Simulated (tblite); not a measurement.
# GFN2-xTB run of CHAlFNO (SMILES O=C=[N][AlH][F])

Aim: the vertical singlet–triplet gap of CHAlFNO at GFN2-xTB, from 2 runs. The job is set up through a Python script.

Program for the calculation: tblite 0.8.0.

40 further runs of the same task are left out: 40 set aside as unsound or not needed.

**1. The system as given**

CHAlFNO has 6 atoms, charge 0, and is taken as a singlet. As SMILES, `O=C=[N][AlH][F]`. The shape comes from GFN2-xTB, which is rough for such elements, and wasn't checked as a minimum. This is one conformer, not always the lowest.

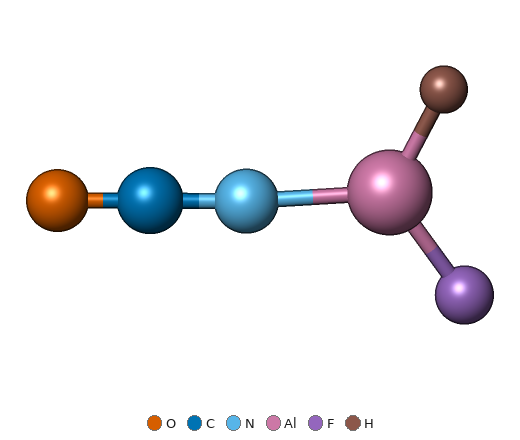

Viewed from a chosen angle; oxygen orange, carbon blue, nitrogen blue, aluminium pink, fluorine purple, hydrogen brown.

**2. Energy and gradient at GFN2-xTB**

molecule.xyz

```xyz
6

O      1.048750    -2.645830    -0.633450
C      0.635210    -1.594870    -0.404690
N      0.209840    -0.500780    -0.171330
Al    -0.440780     1.093470     0.294620
F     -0.564860     2.317190    -0.791080
H     -0.888160     1.330820     1.705940
```

xtb_job.py

```python
"""GFN2-xTB energy and gradient"""
import json
import numpy as np
from tblite.interface import Calculator
from tblite.interface import symbols_to_numbers

symbols = list(map(str, np.loadtxt("molecule.xyz", skiprows=2, usecols=0, dtype=str, ndmin=1)))
numbers = np.array(symbols_to_numbers(symbols))
positions = np.loadtxt("molecule.xyz", skiprows=2, usecols=(1, 2, 3), ndmin=2) / 0.529177210903

calculator = Calculator("GFN2-xTB", numbers, positions, charge=0, uhf=0)
calculator.set("accuracy", 0.1)
calculator.add("spin-polarization", 1.0)
sp = calculator.singlepoint()

print(f"E(total): {sp.get('energy') * 627.5095:.8f} kcal/mol")
eps = np.atleast_2d(sp.get("orbital-energies")) * 27.211386
occ = np.atleast_2d(sp.get("orbital-occupations"))
filled = occ.sum(axis=0) if eps.shape[0] == 1 else occ[0]
homo = np.nonzero(filled > 0.5)[0].max()
print("  MO   occupation   energy/eV")
for i in range(max(0, homo - 4), min(eps.shape[1], homo + 5)):
    print(f"{i + 1:4d} {filled[i]:10.4f} {eps[0, i]:12.4f}")
mu = sp.get("dipole") * 2.541746
print(f"dipole: {np.linalg.norm(mu):.4f} D, components " + " ".join(f"{c:.4f}" for c in mu))
q = sp.get("charges")
g = sp.get("gradient")
print("atom     charge      dE/dx        dE/dy        dE/dz   (Eh/bohr)")
for i, s in enumerate(symbols):
    print(f"{s:<2}{i + 1:<3} {q[i]:9.4f} {g[i, 0]:12.7f} {g[i, 1]:12.7f} {g[i, 2]:12.7f}")
print(f"gradient norm {np.linalg.norm(g):.6f} Eh/bohr")
out = {k: np.asarray(sp.get(k)).tolist() for k in ("energy", "gradient", "charges", "dipole", "orbital-energies", "orbital-occupations")}
out.update(symbols=symbols, positions=(positions * 0.529177210903).tolist())
json.dump(out, open("results.json", "w"))
```

Started as:

```console
python xtb_job.py
```

Log:

```text
------------------------------------------------------------
  cycle        total energy    energy error   density error
------------------------------------------------------------
      1     -15.26594686540  -1.5432466E+01   4.8483822E-01
      2     -15.55696730746  -2.9102044E-01   3.4852732E-01
      3     -15.56388737789  -6.9200704E-03   1.5859545E-01
      4     -15.57800527638  -1.4117898E-02   4.0170906E-02
      5     -15.58832357612  -1.0318300E-02   1.5851423E-02
      6     -15.58857356533  -2.4998921E-04   6.5112412E-03
      7     -15.58865110279  -7.7537467E-05   3.0364574E-03
      8     -15.58865625343  -5.1506381E-06   9.1638752E-04
      9     -15.58865491666   1.3367728E-06   7.5732855E-04
     10     -15.58865633631  -1.4196487E-06   3.4182630E-04
     11     -15.58865677093  -4.3462185E-07   4.9559427E-05
     12     -15.58865679246  -2.1531726E-08   1.9726678E-05
     13     -15.58865679414  -1.6739801E-09   8.2762189E-06
     14     -15.58865679436  -2.2868640E-10   1.6445560E-06
------------------------------------------------------------

 total:                                   0.009 sec
E(total): -9782.03023070 kcal/mol
  MO   occupation   energy/eV
   9     1.0000     -14.2891
  10     1.0000     -13.9714
  11     1.0000     -12.6025
  12     1.0000     -12.5570
  13     1.0000     -12.5544
  14     0.0000      -7.1799
  15     0.0000      -6.1679
  16     0.0000      -5.9649
  17     0.0000      -5.0895
dipole: 1.6481 D, components -0.5895 0.6747 1.3833
atom     charge      dE/dx        dE/dy        dE/dz   (Eh/bohr)
O 1     -0.2512    0.0000310    0.0004709    0.0000122
C 2      0.3446   -0.0004171    0.0000424    0.0002087
N 3     -0.2684    0.0003408   -0.0004723   -0.0002468
Al4      0.4602    0.0000850   -0.0000345    0.0000362
F 5     -0.2235   -0.0000157   -0.0000164    0.0000012
H 6     -0.0617   -0.0000240    0.0000100   -0.0000115
gradient norm 0.000924 Eh/bohr
```

Wall time 0.29 s (1 thread of Intel Xeon at 2.70GHz, shared host).

**3. The triplet, same level**

calc.py

```python
import json
import numpy as np
from tblite.interface import Calculator
from tblite.interface import symbols_to_numbers

geometry = """
O      1.048750    -2.645830    -0.633450
C      0.635210    -1.594870    -0.404690
N      0.209840    -0.500780    -0.171330
Al    -0.440780     1.093470     0.294620
F     -0.564860     2.317190    -0.791080
H     -0.888160     1.330820     1.705940
"""
lines = [l.split() for l in geometry.strip().splitlines()]
symbols = [l[0] for l in lines]
numbers = np.array(symbols_to_numbers(symbols))
positions = np.array([l[1:4] for l in lines], float) / 0.529177210903

tb = Calculator("GFN2-xTB", numbers, positions, charge=0, uhf=2)
tb.set("verbosity", 0)
tb.set("accuracy", 0.1)
tb.add("spin-polarization", 1.0)
sp = tb.singlepoint()

print(f"Energy: {sp.get('energy') * 27.211386:.8f} eV")
eps = np.atleast_2d(sp.get("orbital-energies")) * 27.211386
occ = np.atleast_2d(sp.get("orbital-occupations"))
filled = occ.sum(axis=0) if eps.shape[0] == 1 else occ[0]
homo = np.nonzero(filled > 0.5)[0].max()
print(f"HOMO {eps[0, homo]:.4f} eV")
if homo + 1 < eps.shape[1]:
    print(f"LUMO {eps[0, homo + 1]:.4f} eV, gap {eps[0, homo + 1] - eps[0, homo]:.4f} eV")
mu = sp.get("dipole") * 2.541746
print(f"dipole: {np.linalg.norm(mu):.4f} D, components " + " ".join(f"{c:.4f}" for c in mu))
q = sp.get("charges")
g = sp.get("gradient")
print("atom     charge      dE/dx        dE/dy        dE/dz   (Eh/bohr)")
for i, s in enumerate(symbols):
    print(f"{s:<2}{i + 1:<3} {q[i]:9.4f} {g[i, 0]:12.7f} {g[i, 1]:12.7f} {g[i, 2]:12.7f}")
print(f"gradient norm {np.linalg.norm(g):.6f} Eh/bohr")
out = {k: np.asarray(sp.get(k)).tolist() for k in ("energy", "gradient", "charges", "dipole", "orbital-energies", "orbital-occupations")}
out.update(symbols=symbols, positions=(positions * 0.529177210903).tolist())
json.dump(out, open("results.json", "w"))
```

Started as:

```console
python calc.py
```

Log:

```text
Energy: -419.03598498 eV
HOMO -7.5126 eV
LUMO -6.4395 eV, gap 1.0732 eV
dipole: 3.1198 D, components -0.8301 0.1161 3.0051
atom     charge      dE/dx        dE/dy        dE/dz   (Eh/bohr)
O 1     -0.2324   -0.0018694    0.0054367    0.0007501
C 2      0.3380    0.0026887   -0.0069020   -0.0025366
N 3     -0.2446   -0.0123462    0.0304778    0.0090062
Al4      0.2654   -0.0076576   -0.0007501    0.0302716
F 5     -0.2417    0.0035019   -0.0176084    0.0090260
H 6      0.1154    0.0156825   -0.0106541   -0.0465173
gradient norm 0.071833 Eh/bohr
```

Wall time 0.27 s (1 thread of Intel Xeon at 2.70GHz, shared host).

**4. What came out**

At GFN2-xTB:

| quantity | value |
| --- | --- |
| singlet: total energy | -15.58866 Eh |
| singlet: dipole moment | 1.65 D |
| singlet: HOMO energy | -12.55 eV |
| singlet: LUMO energy | -7.18 eV |
| singlet: HOMO–LUMO gap | 5.37 eV |
| singlet: largest force on an atom | 0.033 eV/Å |
| triplet: total energy | -15.39929 Eh |
| triplet: dipole moment | 3.12 D |
| triplet: HOMO energy (as the program lists it) | -7.51 eV |
| triplet: LUMO energy (as the program lists it) | -6.44 eV |
| triplet: largest force on an atom | 2.583 eV/Å |
| vertical energy of the triplet above the singlet | 5.153 eV |

What this shows: At this shape the triplet lies 5.15 eV (119 kcal/mol) above the singlet. Mulliken charges (singlet) run from -0.27 on N3 to +0.46 on Al4.
